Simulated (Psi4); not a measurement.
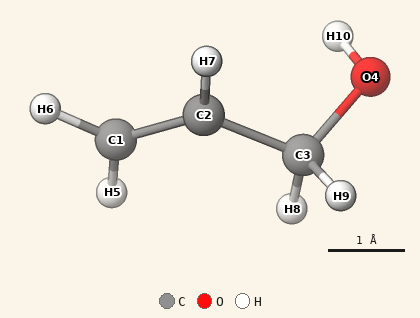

Figure 1. The input geometry (ball-and-stick view, seen at a tilt; atoms are numbered from 1 in the order of the input).

# Energy and gradient calculation, with input and output: C$_{3}$H$_{6}$O (charge +1)

System: C$_{3}$H$_{6}$O, charge +1, multiplicity 2.
Method: B3LYP/6-31G*, UKS (Psi4 1.11).

The geometry is that of the parent species in another charge or spin state. The geometry comes from this level: PBE0-D4/def2-TZVP.

Input (c3h6o.in)
```
memory 2.2 GB

molecule mol {
  1 2
  C     -1.094380     0.947500     0.566230
  C      0.141810     0.497060     0.404200
  C      0.475240    -0.869750    -0.092820
  O      1.288940    -0.832690    -1.250210
  H     -1.954550     0.320230     0.350790
  H     -1.295520     1.949720     0.926710
  H      0.991940     1.141760     0.617410
  H     -0.447940    -1.439200    -0.267630
  H      1.060330    -1.413160     0.654980
  H      0.834130    -0.301460    -1.909630
  symmetry c1
}

set basis 6-31G*
set reference uks
set puream false
set e_convergence 1e-09
set d_convergence 1e-08
set scf_type pk
set dft_radial_points 99
set dft_spherical_points 590
set maxiter 100

gradient("b3lyp")
```

Launch command:
```bash
psi4 c3h6o.in c3h6o.out -n 1
```

What the program printed
```
Psi4 1.11 release

gradient() will perform analytic gradient computation.

   => Loading Basis Set <=

    Name: 6-31G*
    Role: ORBITAL
    Keyword: BASIS

         ---------------------------------------------------------
                                   SCF
                              UKS Reference
                        1 Threads,   2098 MiB Core
         ---------------------------------------------------------

  ==> Geometry <==

    Molecular point group: c1
    Full point group: C1

    Geometry (in Angstrom), charge = 1, multiplicity = 2:

       Center              X                  Y                   Z               Mass
    ------------   -----------------  -----------------  -----------------  -----------------
         C           -1.336800956334     1.053650577292     0.722843444349    12.000000000000
         C           -0.100610956334     0.603210577292     0.560813444349    12.000000000000
         C            0.232819043666    -0.763599422708     0.063793444349    12.000000000000
         O            1.046519043666    -0.726539422708    -1.093596555651    15.994914619570
         H           -2.196970956334     0.426380577292     0.507403444349     1.007825032230
         H           -1.537940956334     2.055870577292     1.083323444349     1.007825032230
         H            0.749519043666     1.247910577292     0.774023444349     1.007825032230
         H           -0.690360956334    -1.333049422708    -0.111016555651     1.007825032230
         H            0.817909043666    -1.307009422708     0.811593444349     1.007825032230
         H            0.591709043666    -0.195309422708    -1.753016555651     1.007825032230

  Running in c1 symmetry.

  Rotational constants: A =      0.86709  B =      0.14569  C =      0.14235 [cm^-1]
  Rotational constants: A =  25994.77734  B =   4367.63942  C =   4267.41809 [MHz]
  Nuclear repulsion =  117.210421653679845

  Charge       = 1
  Multiplicity = 2
  Electrons    = 31
  Nalpha       = 16
  Nbeta        = 15

  ==> Algorithm <==

  SCF Algorithm Type is PK.
  DIIS enabled.
  MOM disabled.
  Fractional occupation disabled.
  Guess Type is SAD.
  Energy threshold   = 1.00e-09
  Density threshold  = 1.00e-08
  Integral threshold = 1.00e-12

  ==> Primary Basis <==

  Basis Set: 6-31G*
    Blend: 6-31G*
    Number of shells: 36
    Number of basis functions: 72
    Number of Cartesian functions: 72
    Spherical Harmonics?: false
    Max angular momentum: 2

  ==> DFT Potential <==

   => LibXC <=

    Version 7.1.2

   => Composite Functional: B3LYP <=

    B3LYP Hyb-GGA Exchange-Correlation Functional

    Deriv               =              1
    GGA                 =           TRUE
    Meta                =          FALSE

    Exchange Hybrid     =           TRUE
    MP2 Hybrid          =          FALSE

   => Exchange Functionals <=

    0.0800   Slater exchange
    0.7200         Becke 88

   => Exact (HF) Exchange <=

    0.2000               HF

   => Correlation Functionals <=

    0.1900   Vosko, Wilk & Nusair (VWN5_RPA)
    0.8100   Lee, Yang & Parr

   => LibXC Density Thresholds  <==

    XC_HYB_GGA_XC_B3LYP:  1.00E-15

   => Molecular Quadrature <=

    Radial Scheme          =       TREUTLER
    Pruning Scheme         =           NONE
    Nuclear Scheme         =       TREUTLER

    Blocking Scheme        =         OCTREE
    BS radius alpha        =              1
    Pruning alpha          =              1
    Radial Points          =             99
    Spherical Points       =            590
    Total Points           =         549066
    Total Blocks           =           3894
    Max Points             =            256
    Max Functions          =             71
    Weights Tolerance      =       1.00E-15

  ==> Integral Setup <==

  Using in-core PK algorithm.
   Calculation information:
      Number of atoms:                  10
      Number of AO shells:              36
      Number of primitives:             84
      Number of atomic orbitals:        72
      Number of basis functions:        72

      Integral cutoff                 1.00e-12
      Number of threads:                 1

  Performing in-core PK
  Using 6909012 doubles for integral storage.
  We computed 212640 shell quartets total.
  Whereas there are 222111 unique shell quartets.

  ==> DiskJK: Disk-Based J/K Matrices <==

    J tasked:                  Yes
    K tasked:                  Yes
    wK tasked:                  No
    Memory [MiB]:              562
    Schwarz Cutoff:          1E-12

  Cached 100.0% of DFT collocation blocks in 0.987 [GiB].

  Minimum eigenvalue in the overlap matrix is 4.2901578488E-03.
  Reciprocal condition number of the overlap matrix is 6.2862184336E-04.
    Using symmetric orthogonalization.

  ==> Pre-Iterations <==

  SCF Guess: Superposition of Atomic Densities via on-the-fly atomic UHF (no occupation information).

   -------------------------
    Irrep   Nso     Nmo
   -------------------------
     A         72      72
   -------------------------
    Total      72      72
   -------------------------

  ==> Iterations <==

                        Total Energy        Delta E     RMS |[F,P]|

   @UKS iter SAD:  -192.50782936163739   -1.92508e+02   0.00000e+00
   @UKS iter   1:  -192.61373281751929   -1.05903e-01   7.11939e-03 ADIIS/DIIS
   @UKS iter   2:  -192.56198196930805    5.17508e-02   7.83370e-03 ADIIS/DIIS
   @UKS iter   3:  -192.66654309676863   -1.04561e-01   5.78697e-03 ADIIS/DIIS
   @UKS iter   4:  -192.75232202304497   -8.57789e-02   1.24587e-03 ADIIS/DIIS
   @UKS iter   5:  -192.75560071987258   -3.27870e-03   3.81317e-04 ADIIS/DIIS
   @UKS iter   6:  -192.75600273408580   -4.02014e-04   1.65963e-04 ADIIS/DIIS
   @UKS iter   7:  -192.75609379470160   -9.10606e-05   8.56961e-05 DIIS
   @UKS iter   8:  -192.75612733348112   -3.35388e-05   3.47567e-05 DIIS
   @UKS iter   9:  -192.75613239399647   -5.06052e-06   9.77144e-06 DIIS
   @UKS iter  10:  -192.75613307475453   -6.80758e-07   3.82081e-06 DIIS
   @UKS iter  11:  -192.75613312756087   -5.28063e-08   1.51295e-06 DIIS
   @UKS iter  12:  -192.75613313377929   -6.21841e-09   6.57697e-07 DIIS
   @UKS iter  13:  -192.75613313491976   -1.14048e-09   1.39080e-07 DIIS
   @UKS iter  14:  -192.75613313497161   -5.18412e-11   7.54101e-08 DIIS
   @UKS iter  15:  -192.75613313499005   -1.84457e-11   2.65842e-08 DIIS
   @UKS iter  16:  -192.75613313499281   -2.75691e-12   2.10891e-09 DIIS
  Energy and wave function converged.

  ==> Post-Iterations <==

   Electrons on quadrature grid:
      Nalpha   =   15.9999989990 ; deviation = -1.001e-06
      Nbeta    =   14.9999989716 ; deviation = -1.028e-06
      Ntotal   =   30.9999979706 ; deviation = -2.029e-06

   @Spin Contamination Metric:   7.053612433E-03
   @S^2 Expected:                7.500000000E-01
   @S^2 Observed:                7.570536124E-01
   @S   Expected:                5.000000000E-01
   @S   Observed:                5.000000000E-01

    Orbital Energies [Eh]
    ---------------------

    Alpha Occupied:

       1A    -19.451630     2A    -10.481797     3A    -10.471844
       4A    -10.467511     5A     -1.310252     6A     -1.062868
       7A     -0.939375     8A     -0.825370     9A     -0.779027
      10A     -0.710408    11A     -0.703899    12A     -0.688386
      13A     -0.626113    14A     -0.591088    15A     -0.564640
      16A     -0.547026

    Alpha Virtual:

      17A     -0.260726    18A     -0.126999    19A     -0.091952
      20A     -0.088483    21A     -0.054219    22A     -0.038450
      23A     -0.026894    24A     -0.020702    25A      0.070643
      26A      0.140200    27A      0.260280    28A      0.284294
      29A      0.297801    30A      0.336866    31A      0.374102
      32A      0.403775    33A      0.431271    34A      0.484893
      35A      0.521564    36A      0.573263    37A      0.607976
      38A      0.633803    39A      0.655807    40A      0.675934
      41A      0.720100    42A      0.736983    43A      0.782282
      44A      0.840629    45A      0.914858    46A      1.026046
      47A      1.067677    48A      1.081877    49A      1.210259
      50A      1.304405    51A      1.363249    52A      1.400259
      53A      1.478328    54A      1.604512    55A      1.657711
      56A      1.690726    57A      1.740501    58A      1.855338
      59A      1.921161    60A      1.975694    61A      2.025708
      62A      2.105377    63A      2.176720    64A      2.198809
      65A      2.319696    66A      2.517985    67A      2.542922
      68A      2.632696    69A      3.448473    70A      3.834586
      71A      3.970248    72A      4.162881

    Beta Occupied:

       1A    -19.441632     2A    -10.481711     3A    -10.468463
       4A    -10.462484     5A     -1.288135     6A     -1.045501
       7A     -0.928952     8A     -0.816905     9A     -0.771056
      10A     -0.699512    11A     -0.691737    12A     -0.679645
      13A     -0.610745    14A     -0.580965    15A     -0.517245

    Beta Virtual:

      16A     -0.448803    17A     -0.226648    18A     -0.122366
      19A     -0.088598    20A     -0.084573    21A     -0.051306
      22A     -0.033685    23A     -0.019860    24A     -0.016723
      25A      0.074686    26A      0.144505    27A      0.266312
      28A      0.296265    29A      0.304147    30A      0.347935
      31A      0.382169    32A      0.421964    33A      0.442963
      34A      0.489927    35A      0.526356    36A      0.578808
      37A      0.612122    38A      0.638905    39A      0.659380
      40A      0.682848    41A      0.726248    42A      0.762814
      43A      0.789229    44A      0.848519    45A      0.920910
      46A      1.031796    47A      1.073523    48A      1.097190
      49A      1.226961    50A      1.316676    51A      1.372287
      52A      1.421595    53A      1.496171    54A      1.619393
      55A      1.665830    56A      1.709525    57A      1.751347
      58A      1.864539    59A      1.933221    60A      1.985955
      61A      2.042819    62A      2.112300    63A      2.188879
      64A      2.214437    65A      2.331906    66A      2.523925
      67A      2.547207    68A      2.638506    69A      3.463022
      70A      3.846862    71A      3.978014    72A      4.167943

    Final Occupation by Irrep:
              A
    DOCC [    15 ]
    SOCC [     1 ]
    NA   [    16 ]
    NB   [    15 ]

  @UKS Final Energy:  -192.75613313499281

   => Energetics <=

    Nuclear Repulsion Energy =            117.2104216536798447
    One-Electron Energy =                -484.6702674957436443
    Two-Electron Energy =                 196.3429291843259534
    DFT Exchange-Correlation Energy =     -21.6392164772549300
    Empirical Dispersion Energy =           0.0000000000000000
    VV10 Nonlocal Energy =                  0.0000000000000000
    Total Energy =                       -192.7561331349928082

  UHF NO Occupations:
  HONO-2 :   14  A 1.9997576
  HONO-1 :   15  A 1.9971809
  HONO-0 :   16  A 1.0000000
  LUNO+0 :   17  A 0.0028191
  LUNO+1 :   18  A 0.0002424
  LUNO+2 :   19  A 0.0001413
  LUNO+3 :   20  A 0.0000879

Computation Completed

Properties will be evaluated at   0.000000,   0.000000,   0.000000 [a0]

Properties computed using the SCF density matrix

 Multipole Moments:

 ------------------------------------------------------------------------------------
     Multipole            Electronic (a.u.)      Nuclear  (a.u.)        Total (a.u.)
 ------------------------------------------------------------------------------------

 L = 1.  Multiply by 2.5417464519 to convert [e a0] to [Debye]
 Dipole X            :          1.1869933           -2.1194046           -0.9324113
 Dipole Y            :         -0.2356198            0.8353505            0.5997307
 Dipole Z            :         -1.0332157            1.2249965            0.1917808
 Magnitude           :                                                    1.1250989

 ------------------------------------------------------------------------------------

	total time  =         33 seconds =       0.55 minutes

         ------------------------------------------------------------
                                   SCF GRAD
         ------------------------------------------------------------

  ==> Geometry <==

    Molecular point group: c1
    Full point group: C1

    Geometry (in Angstrom), charge = 1, multiplicity = 2:

       Center              X                  Y                   Z               Mass
    ------------   -----------------  -----------------  -----------------  -----------------
         C           -1.336800956334     1.053650577292     0.722843444349    12.000000000000
         C           -0.100610956334     0.603210577292     0.560813444349    12.000000000000
         C            0.232819043666    -0.763599422708     0.063793444349    12.000000000000
         O            1.046519043666    -0.726539422708    -1.093596555651    15.994914619570
         H           -2.196970956334     0.426380577292     0.507403444349     1.007825032230
         H           -1.537940956334     2.055870577292     1.083323444349     1.007825032230
         H            0.749519043666     1.247910577292     0.774023444349     1.007825032230
         H           -0.690360956334    -1.333049422708    -0.111016555651     1.007825032230
         H            0.817909043666    -1.307009422708     0.811593444349     1.007825032230
         H            0.591709043666    -0.195309422708    -1.753016555651     1.007825032230

  Nuclear repulsion =  117.210421653679845

  ==> Basis Set <==

  Basis Set: 6-31G*
    Blend: 6-31G*
    Number of shells: 36
    Number of basis functions: 72
    Number of Cartesian functions: 72
    Spherical Harmonics?: false
    Max angular momentum: 2

  ==> DirectJKGrad: Integral-Direct SCF Gradients <==

    Gradient:                    1
    J tasked:                  Yes
    K tasked:                  Yes
    wK tasked:                  No
    Integrals threads:           1
    Schwarz Cutoff:          1E-12

  ==> DFT Potential <==

   => LibXC <=

    Version 7.1.2

   => Composite Functional: B3LYP <=

    B3LYP Hyb-GGA Exchange-Correlation Functional

    Deriv               =              1
    GGA                 =           TRUE
    Meta                =          FALSE

    Exchange Hybrid     =           TRUE
    MP2 Hybrid          =          FALSE

   => Exchange Functionals <=

    0.0800   Slater exchange
    0.7200         Becke 88

   => Exact (HF) Exchange <=

    0.2000               HF

   => Correlation Functionals <=

    0.1900   Vosko, Wilk & Nusair (VWN5_RPA)
    0.8100   Lee, Yang & Parr

   => LibXC Density Thresholds  <==

    XC_HYB_GGA_XC_B3LYP:  1.00E-15

   => Molecular Quadrature <=

    Radial Scheme          =       TREUTLER
    Pruning Scheme         =           NONE
    Nuclear Scheme         =       TREUTLER

    Blocking Scheme        =         OCTREE
    BS radius alpha        =              1
    Pruning alpha          =              1
    Radial Points          =             99
    Spherical Points       =            590
    Total Points           =         549066
    Total Blocks           =           3894
    Max Points             =            256
    Max Functions          =             71
    Weights Tolerance      =       1.00E-15

  -Total Gradient:
     Atom            X                  Y                   Z
    ------   -----------------  -----------------  -----------------
       1        0.055741674037    -0.017828182200    -0.006314079543
       2       -0.060799806488     0.013552729802     0.013684703258
       3       -0.003212210997     0.011010605851    -0.013001892501
       4        0.001233276889    -0.001146052593    -0.017496828433
       5        0.003134104723    -0.001267120004     0.002714388164
       6        0.000450241235    -0.000851627804    -0.005603678266
       7       -0.002101051214    -0.002257733664     0.005707876347
       8        0.001151411539     0.004609462464     0.004885652294
       9        0.000277722792     0.004157598300    -0.002012338303
      10        0.004126780656    -0.009981380929     0.017433084777

	total time  =          5 seconds =       0.08 minutes

    Psi4 run time: 0:00:38.45
```

Key numbers

| quantity | value |
| --- | --- |
| outcome | converged |
| total energy | −192.756133 hartree |
| basis functions | 72 |
| largest force | 3.280 eV/Å |
| ⟨S²⟩ | 0.757 |
| hardware | 1 thread of AMD EPYC (Zen 3), 24 GiB of memory available, shared host |
| wall time | 40 s |
| peak memory | 1.3 GiB |
